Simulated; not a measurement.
# BHO···CH₄O: what the fields show

```xyz
9

B    -1.5602    0.2490    0.5079
O     0.2510    0.4327    0.4272
C     1.0462   -0.4376   -0.3774
O    -2.0809    1.3410    0.3017
H     0.2791    1.3441    0.1057
H    -1.6637   -0.9136    0.7368
H     2.1040   -0.2173   -0.2288
H     0.7857   -0.3473   -1.4341
H     0.8387   -1.4510   -0.0390
```

The product side of a reaction path; geometry: PBE0-D4/def2-TZVP.

Computed with RKS PBE0-D4/def2-TZVPP.

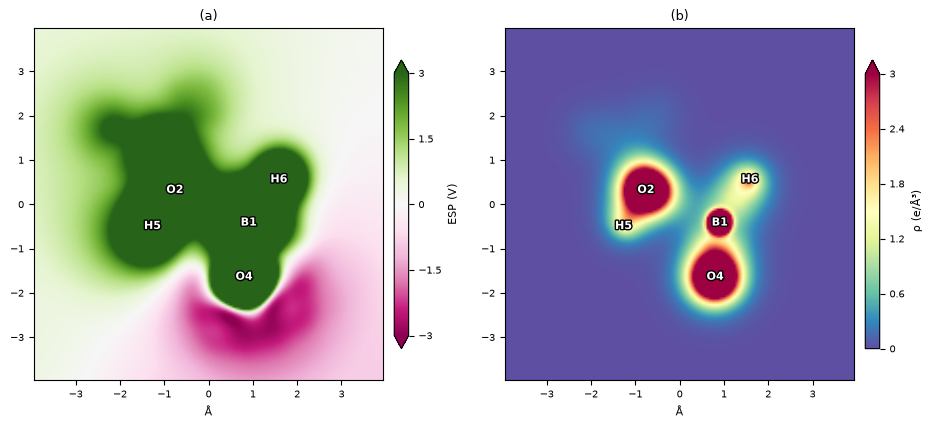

Figure 1. (a) electrostatic potential; (b) total electron density on the plane of atoms O4, B1 and H6.

### Read the bonding off the picture.

- The plane passes through B, O and H nuclei.
- B1···O2 (1.82 Å): the density falls to about 0.48 e/Å³ on the way.
- B–O (1.23 Å): the density is about 2.9 e/Å³ at the midpoint.
- O–H (0.97 Å): ρ at the midpoint is about 3.9 e/Å³.
- B–H (1.19 Å): ρ is about 1.3 e/Å³ halfway.
- Outside the dense part of the complex the potential is most negative (−3.0 V) near O4.

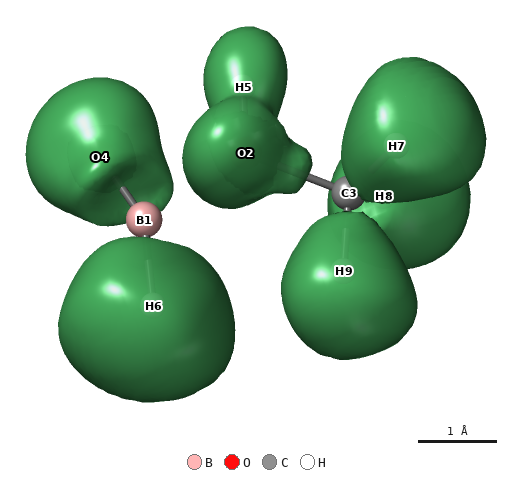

Figure 2. Isosurface of the electron localisation function at 0.75 (green), seen at a tilt. Core shells and regions of very low density are left out.

### Where are the electrons localised?

The surface consists of four regions around hydrogen nuclei, one region on O in which the atom's valence shell and bonds are merged and one joined region spread over several atoms (H, O), in which their bonds and any lone pairs are merged. Profiles from the grid: B1···O2 (1.82 Å): the ELF peaks at about 0.90 in the valence shell of O, 0.6 Å from its nucleus, and is about 0.65 at the midpoint. B–O (1.23 Å): the ELF peaks at about 0.85 between the atoms; a short, strongly polar bond.

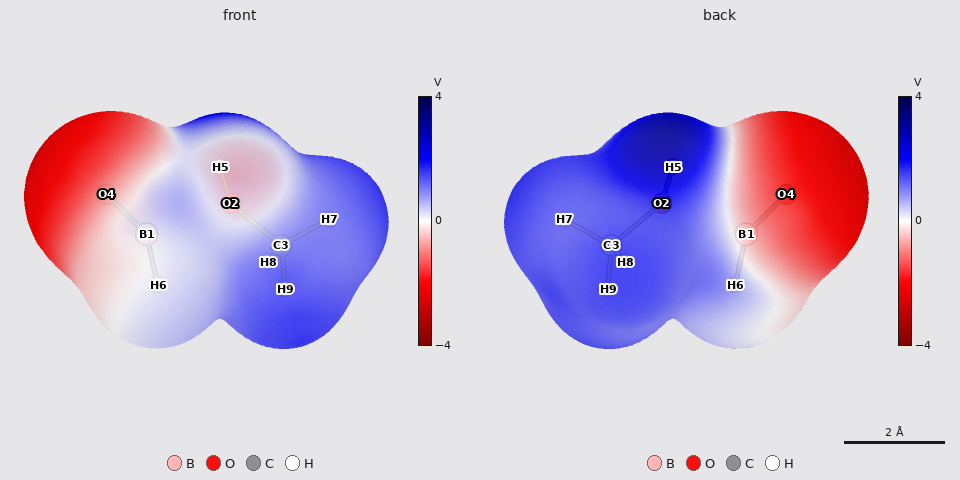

Figure 3. The electrostatic potential painted on the density surface at 0.002 e/bohr³, seen from the front and from behind; red is negative and blue positive.

### Which sites attract a positive test charge, and which a negative one?

A positive charge is drawn to the negative regions and a negative charge to the positive ones. The most negative region (about −2.5 V, or −58 kcal/mol for a unit charge) lies over O4, the most positive (about +3.0 V, or +69 kcal/mol for a unit charge) over H5. O4 is a likely acceptor of a hydrogen bond.

Timing: the PBE0-D4/def2-TZVPP run behind this (9 atoms in its input) needed 2.7 s on 2 threads of Intel Xeon Platinum 8175M. Launch command: `dft run in.yaml --threads 2 --pin off --events-out ev --progress --plain --max-ram 4352MiB`. The host was shared, so the time is rough. The program was a development build.
